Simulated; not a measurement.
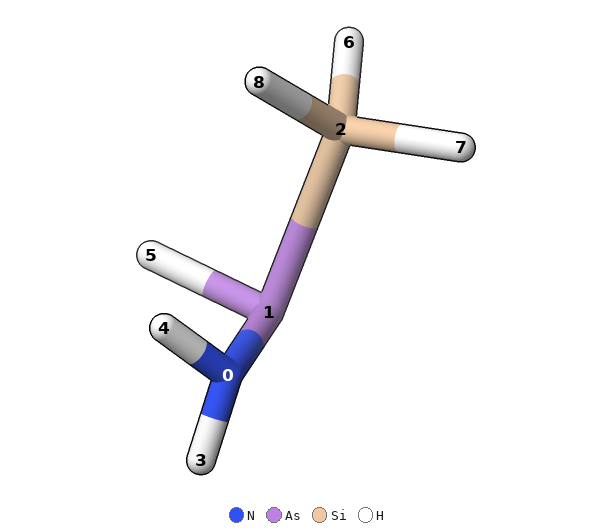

The picture shows the input geometry. Atoms are numbered from 0, in the order of the input.

The calculation was set up as follows.

```yaml
crystal:
  periodic: [false, false, false]
  atoms:
    - {symbol: N, position_ang: [-1.101086, 0.718983, -1.145642]}
    - {symbol: As, position_ang: [0.735085, 0.438144, -0.988942]}
    - {symbol: Si, position_ang: [0.557260, -1.064698, 0.828624]}
    - {symbol: H, position_ang: [-1.303717, 1.291362, -1.954263]}
    - {symbol: H, position_ang: [-1.525333, 1.144264, -0.332310]}
    - {symbol: H, position_ang: [1.144072, 1.592639, -0.059758]}
    - {symbol: H, position_ang: [1.889510, -1.194007, 1.477891]}
    - {symbol: H, position_ang: [0.123929, -2.393314, 0.326652]}
    - {symbol: H, position_ang: [-0.431220, -0.579671, 1.830648]}
basis:
  gaussian: {orbitals: "6-31G*"}
hamiltonian: {xc: {name: revPBE}, dispersion: d4}
md: {timestep: 1 fs, n_steps: 20, ensemble: nvt_langevin, temperature: 1000, initial_velocities: maxwell_boltzmann, friction: 0.01, seed: 559}
```

Command:

```sh
dft run in.yaml --threads 2 --pin off --events-out ev --progress --plain --max-ram 4352MiB
```

Result (its end):

```
mean field -70290.89584354 eV, -2583.1427773697 hartree, gradient 9.1e-6 eV, S^2 0.000000; 1 other end points of the search recorded, 0 dependent functions left out
the calculation of the forces begins
reference -70290.89588734 eV, -2583.1427789791 hartree; 30, 30 occupied and 51, 51 virtual orbitals, 1029 factors
md step    20: t =    20.00 fs  T =   558.8 K  F+E_penalty+E_count = -70291.40527277 eV  E_kin = 0.650028 eV  (48 SCF iters, 5 dispersion substeps)
Total energy: -70291.40531656 eV, -2583.1615001578 hartree
Atom 0 at    -1.191633     0.801083    -1.284230 Å, force     1.578511    -0.885694    -1.292653 eV/Å
Atom 1 at     0.696083     0.416017    -0.968985 Å, force     0.333826     0.963655    -0.783931 eV/Å
Atom 2 at     0.623848    -1.019438     0.806563 Å, force     0.076875    -0.707925     1.461913 eV/Å
Atom 3 at    -1.060586     1.363728    -2.144368 Å, force    -0.525033    -0.069504     0.153635 eV/Å
Atom 4 at    -1.560774     1.413181    -0.597931 Å, force    -0.612402     1.102635     1.276809 eV/Å
Atom 5 at     1.361137     1.658825    -0.224486 Å, force    -0.485510    -0.234347    -0.121041 eV/Å
Atom 6 at     2.108528    -1.413179     1.109527 Å, force    -0.933113     0.194865    -0.132392 eV/Å
Atom 7 at    -0.127703    -2.121210     0.155590 Å, force     0.039190    -0.486237     0.001741 eV/Å
Atom 8 at    -0.167509    -0.763663     2.119050 Å, force     0.527658     0.122553    -0.564081 eV/Å
Dipole moment:    -0.034003     0.380594     0.063884 e Å
```

The run converged.

Time and hardware: the calculation behind this (9 atoms in its input) needed 33 s (wall time) on 2 threads of Arm Neoverse V1. The host was shared with other jobs. The program was a development build.
